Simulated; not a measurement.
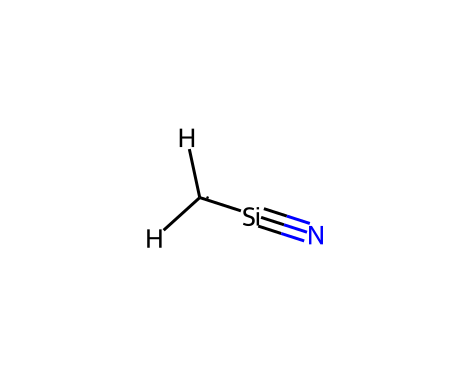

State: neutral, doublet. The geometry was computed by an optimisation with PBE0-D4/def2-TZVP. No frequency run is at hand to confirm it as a minimum. Properties computed with UHF-CCSD(T), frozen core/def2-TZVPP.

Predict the main results.

The species is CH2NSi (`[CH2][Si]#N`).
- ⟨S²⟩ of the determinant: 1.337
- T1 diagnostic: 0.065

The determinant isn't a pure spin state (⟨S²⟩ up to 1.34).

The CCSD(T)/def2-TZVPP run behind this (5 atoms in its input) took 38 s of wall time on 2 threads of Arm Neoverse V1. The host was shared with other jobs. The program was a development build.
